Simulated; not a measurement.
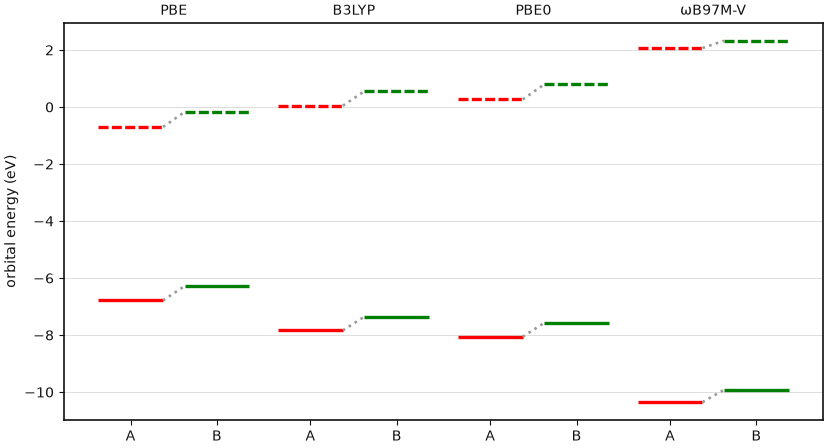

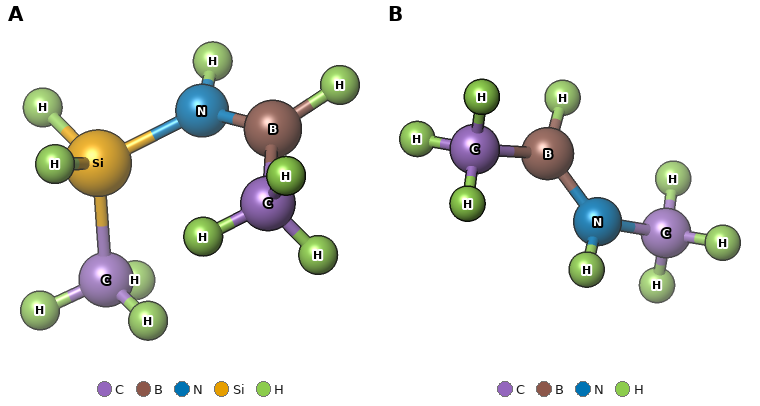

One change: A, C₂H₁₀BNSi (SMILES CBN[SiH2]C), becomes B, C₂H₈BN (SMILES CBNC). CH₅Si (bound through Si) on N is replaced by CH₃. HOMO (solid) and LUMO (dashed) computed in def2-TZVPP at PBE0-D4/def2-TZVP geometries, both minima by their frequencies, gas phase. Empty levels above zero depend strongly on the basis.

Q: What does the change do to HOMO and LUMO?

A: PBE: the HOMO rises by 0.51 eV, the LUMO rises by 0.53 eV, and the separation goes from 6.09 to 6.11 eV. B3LYP: the HOMO rises by 0.48 eV, the LUMO rises by 0.51 eV, and the separation goes from 7.88 to 7.91 eV. PBE0: the HOMO rises by 0.49 eV, the LUMO rises by 0.53 eV, and the separation goes from 8.33 to 8.37 eV. ωB97M-V: the HOMO rises by 0.43 eV, the LUMO rises by 0.26 eV, and the separation goes from 12.42 to 12.24 eV.

Q: Do the functionals agree on the effect?

A: They agree on the direction for both levels; the HOMO shift lies between 0.43 and 0.51 eV and the LUMO shift between 0.26 and 0.53 eV, while the separations themselves differ by up to 6.3 eV between functionals.

Note: one conformer of each flexible molecule.
